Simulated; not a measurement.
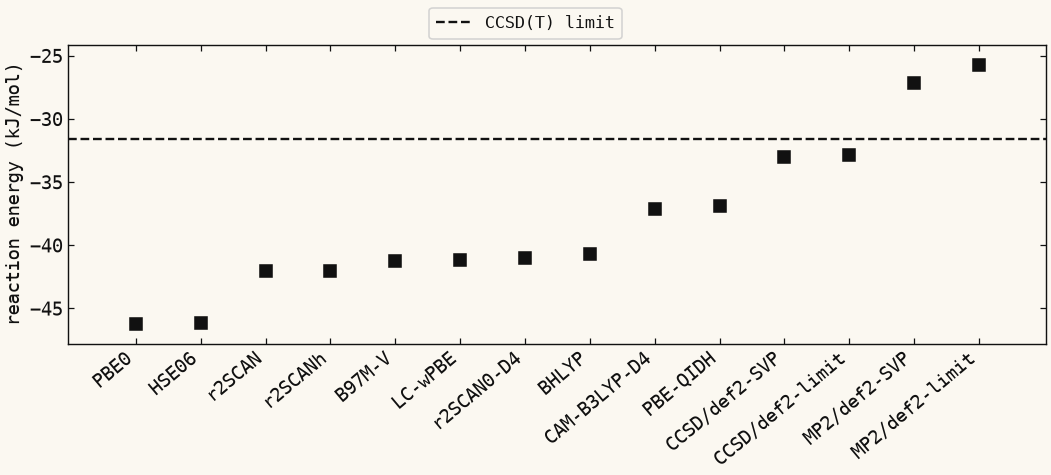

Electronic reaction energy of C₃H₁₀Ge (C[CH](C)[GeH3]) + SiNH₅ (N[SiH3]) → GeSiNH₇ (N[SiH2][GeH3]) + C₃H₈ (CCC) (SMILES in brackets) at several levels (functionals in def2-TZVPP unless a basis is named), isolated molecules at PBE0-D4 triple-zeta geometries, minima by their frequencies, no zero-point or thermal terms. The line is frozen-core CCSD(T) at the basis limit (MP2 extrapolated from triple and quadruple zeta, plus CCSD(T) less MP2 in a smaller set). PBE-QIDH holds a correlation term that converges slowly with the basis, so part of the distance to the limit is basis error. No dispersion term is added to PBE0, HSE06, r2SCAN, r2SCANh, LC-wPBE, BHLYP and PBE-QIDH. The distance of CCSD/def2-SVP and MP2/def2-SVP to the limit includes basis error.

What do zero-point energy and temperature add?

Answer. Zero-point change 7.3 kJ/mol; at 298.15 K and 1 bar the CCSD(T) limit plus thermal terms gives an enthalpy of reaction of −23.9 and a free energy of −25.1 kJ/mol (harmonic PBE0-D4 modes, ideal gas).

Which level comes closest to the line (CCSD(T) limit), and which misses most?

Answer. Closest CCSD/def2-limit (−32.9 kJ/mol), against −31.6 kJ/mol; farthest PBE0 (−46.2 kJ/mol).

Note: no scalar relativity up to krypton; outer-core shells are correlated without core-valence functions, which makes the correlated values less sure.
